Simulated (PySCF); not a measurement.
**Run report: C₂H₁₅NSSi₅, NMR shielding calculation**

System: C₂H₁₅NSSi₅, SMILES CNC[SiH]1[SiH2][SiH2]S[SiH2][SiH2]1.
Method: GIAO PBE0/6-31G* NMR shielding, non-relativistic, gas phase (PySCF 2.14.0).

The geometry comes from this level: GFN2-xTB. Figures and captions count atoms from 1; the log counts them from 0 in places.

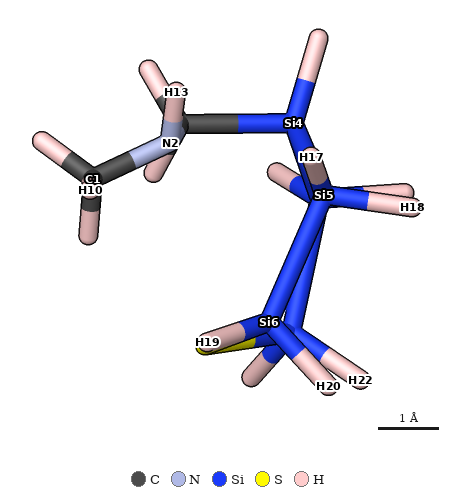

Figure 1. The structure as given in the input (stick view, seen at a tilt; atoms are numbered from 1 in the order of the input). Bond lengths as drawn: C–H 1.09 to 1.10 Å, C–N 1.45 to 1.46 Å, C–Si 1.92 Å, H–N 1.02 Å, H–Si 1.46 to 1.49 Å, Si–Si 2.32 to 2.34 Å and S–Si 2.16 to 2.17 Å.

### The input
```
{"job": {"xc": "PBE0", "basis": "6-31G*", "kind": "nmr", "pop": false}, "charge": 0, "multiplicity": 1}
C     -2.383234    -0.891874    -1.375345
N     -1.837594    -0.793341    -0.033770
C     -1.650842     0.577292     0.436482
Si    -0.274390     0.477701     1.776603
Si     0.526794    -1.612678     1.091156
Si     1.351519    -1.547679    -1.074934
S      1.233722     0.442345    -1.936302
Si     2.405266     1.725743    -0.655121
Si     1.275258     2.170882     1.329545
H     -2.495701    -1.942606    -1.639872
H     -3.357020    -0.394231    -1.481800
H     -1.680584    -0.429899    -2.068950
H     -2.450405    -1.281333     0.613726
H     -2.589573     1.041748     0.761638
H     -1.289068     1.164069    -0.410021
H     -0.940446     0.577312     3.093336
H     -0.319906    -2.795979     1.286140
H      1.698872    -1.944450     1.944644
H      0.675033    -2.306454    -2.119836
H      2.775812    -1.879547    -1.177009
H      2.660271     2.844899    -1.556173
H      3.676668     1.024443    -0.463631
H      2.274966     2.268225     2.404054
H      0.702846     3.525176     1.262995
```

The first line tells a small driver script what to run in PySCF; the rest is the geometry in Å.

Launched with:
```bash
OMP_NUM_THREADS=1 python <driver script> task.json out
```

### Log
```
coarse grid: 22280 points
cycle   1  E = -1984.7432187662  dE =  5.301e-01  |g| = 3.861e-01  |ddm| = 4.406e+00
cycle   2  E = -1984.7228511484  dE =  2.037e-02  |g| = 4.683e-01  |ddm| = 1.336e+00
cycle   3  E = -1984.7885684532  dE = -6.572e-02  |g| = 6.600e-02  |ddm| = 8.771e-01
cycle   4  E = -1984.7896260550  dE = -1.058e-03  |g| = 2.708e-02  |ddm| = 1.197e-01
cycle   5  E = -1984.7897886883  dE = -1.626e-04  |g| = 6.919e-03  |ddm| = 3.470e-02
cycle   6  E = -1984.7898018498  dE = -1.316e-05  |g| = 1.419e-03  |ddm| = 1.313e-02
cycle   7  E = -1984.7898025344  dE = -6.846e-07  |g| = 3.595e-04  |ddm| = 2.840e-03
final grid: 185368 points
cycle   8  E = -1984.6638939755  dE = -2.488e-05  |g| = 8.433e-03  |ddm| = 3.463e-02
cycle   9  E = -1984.6638817897  dE =  1.219e-05  |g| = 1.084e-02  |ddm| = 2.584e-02
cycle  10  E = -1984.6639138457  dE = -3.206e-05  |g| = 1.063e-03  |ddm| = 1.507e-02
cycle  11  E = -1984.6639141149  dE = -2.692e-07  |g| = 1.651e-04  |ddm| = 1.351e-03
cycle  12  E = -1984.6639141210  dE = -6.134e-09  |g| = 4.926e-05  |ddm| = 2.718e-04
cycle  13  E = -1984.6639141218  dE = -7.976e-10  |g| = 1.800e-05  |ddm| = 1.040e-04
```

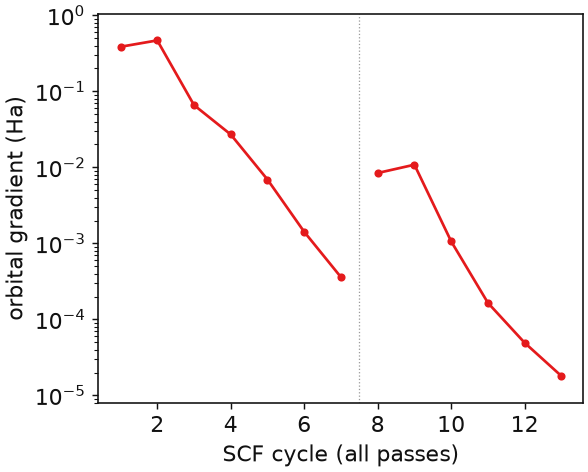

Figure 2. Convergence of the self-consistent field: orbital gradient against the SCF cycle. The dotted line marks the change from a coarse to the final integration grid. The first 7 cycles use a coarse grid, the final grid takes over at cycle 8, and the field converges after 13 cycles in all.

```
converged SCF energy = -1984.6639141218

GIAO shielding tensors (ppm)
atom      isotropic    diamagn.    paramagn.     s11        s22        s33       span
  0 C      154.676     246.346     -91.670    135.050    136.657    192.321     57.271
  1 N      205.078     315.704    -110.626    176.797    215.807    222.628     45.831
  2 C      163.321     248.552     -85.230    145.287    148.568    196.109     50.821
  3 Si     438.901     883.218    -444.318    352.713    447.606    516.383    163.669
  4 Si     525.992     881.605    -355.613    516.204    519.373    542.400     26.196
  5 Si     437.665     880.936    -443.271    395.931    440.086    476.977     81.045
  6 S      869.592    1060.074    -190.482    829.388    848.742    930.645    101.258
  7 Si     441.192     881.460    -440.268    400.559    439.344    483.674     83.115
  8 Si     515.501     882.413    -366.912    506.143    517.769    522.592     16.449
  9 H       29.660      30.435      -0.775     25.511     27.042     36.427     10.916
 10 H       29.712      29.542       0.170     25.101     26.991     37.043     11.942
 11 H       29.376      30.556      -1.179     23.856     31.792     32.482      8.626
 12 H       31.833      33.325      -1.492     24.712     31.476     39.312     14.600
 13 H       29.848      31.348      -1.500     24.866     28.390     36.287     11.421
 14 H       29.984      32.478      -2.495     27.624     29.351     32.975      5.351
 15 H       27.494      30.280      -2.786     24.016     25.085     33.382      9.365
 16 H       28.634      30.734      -2.100     24.435     26.824     34.644     10.209
 17 H       28.846      30.145      -1.298     25.278     25.897     35.364     10.085
 18 H       27.226      30.516      -3.290     24.050     24.546     33.084      9.034
 19 H       27.246      29.833      -2.587     22.403     25.590     33.746     11.343
 20 H       27.220      29.424      -2.203     22.545     25.249     33.867     11.322
 21 H       27.281      29.914      -2.634     23.189     25.560     33.093      9.905
 22 H       28.987      29.109      -0.121     25.349     25.911     35.702     10.354
 23 H       28.763      29.552      -0.789     25.249     25.871     35.169      9.921
```

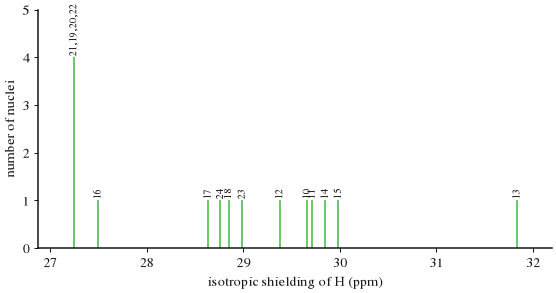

Figure 3. Isotropic shieldings of the hydrogen nuclei in this fixed geometry, labelled by atom number; shielding grows to the right, so chemical shift grows to the left. The least shielded is H21 (27.2 ppm), the most shielded H13 (31.8 ppm).

### Summary

| quantity | value |
| --- | --- |
| outcome | converged |
| total energy | −1984.663914 hartree |
| HOMO | −6.51 eV |
| LUMO | −0.85 eV |
| dipole moment | 2.82 D |
| isotropic shielding, C | 154.7 to 163.3 ppm |
| isotropic shielding, N | 205.1 ppm |
| isotropic shielding, Si | 437.7 to 526.0 ppm |
| isotropic shielding, S | 869.6 ppm |
| isotropic shielding, H | 27.2 to 31.8 ppm |
| hardware | 1 CPU thread, shared host |
| wall time | 42 s |
| peak memory | 1 GiB |

Hardware used: one thread of Arm Neoverse V1. The machine was shared with other jobs.
